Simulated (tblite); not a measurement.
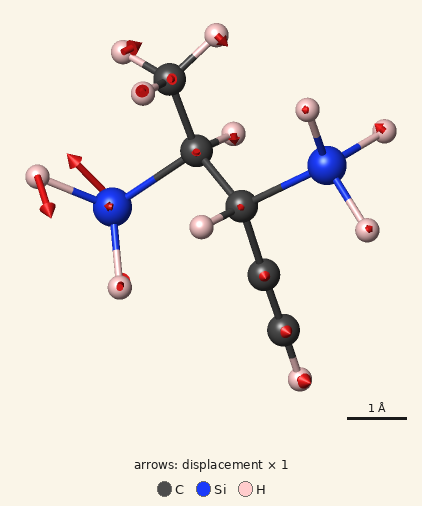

This is a relaxation of C5H12Si2. The starting structure is drawn; red arrows show the displacements, at their true length. The two geometries are superimposed by the best rigid fit.

Style: ball-and-stick. Shown at a tilt.

Computed with GFN2-xTB geometry optimisation, gas phase in tblite 0.8.0. 

### What happened in the run?

An H atom moves most after the best rigid fit: 1.27 Å. By element the largest moves are H 1.27 Å, C 0.26 Å, Si 0.15 Å. Some distances before and after: C–Si 1.830 → 1.922 Å, C–C 1.482 → 1.444 Å, C–C 1.502 → 1.539 Å, C–Si 1.883 → 1.913 Å. Among the angles between lasting bonds that change: H–Si–H 105.7° → 110.2°, C–Si–H 113.4° → 109.1°, C–C–Si 106.8° → 110.8°. Among other motions, groups turn about C–Si by about 50°. After 161 geometry steps the energy has fallen by 9.08 kcal/mol. Cost: 2.2 s on 1 thread of Arm Neoverse N1, on a shared host.
